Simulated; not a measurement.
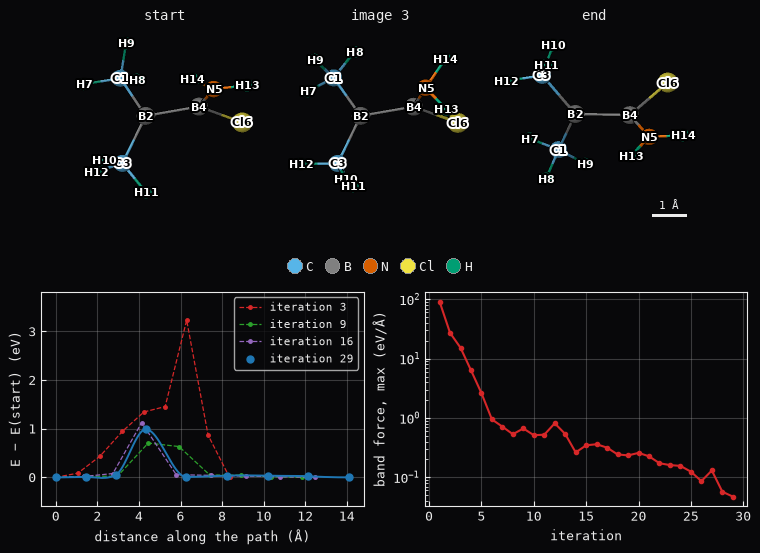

A nudged-elastic-band calculation for C2H8B2ClN. Images are numbered from 0 (start) to 8 (end). The plot follows the band through its iterations. A ball-and-stick model, seen at a tilt.

These are results of RKS PBE/def2-SVP, not measurements. Settings: 7 movable images; climbing image; force threshold 0.05 eV/Å; iteration limit 60; starting path through a guess of the saddle point.

### Did the band converge, and can the barrier be trusted?

The run is converged, with reservations. The band converged in 29 iterations. The largest component of the band force went from 92 to 0.047 eV/Å. The climbing image converged on the top of the path. Its vibrational analysis gives one imaginary mode (532i cm⁻¹), as a transition state must have. The first iteration put the highest image at 24.70 eV. The two ends have the same energy, and the highest point, image 3, lies 0.99 eV above the start.

Cost: 5 min on 2 threads of Intel(R) Xeon(R) 6975P-C (Granite Rapids), on a shared host, peak memory 0.32 GiB.
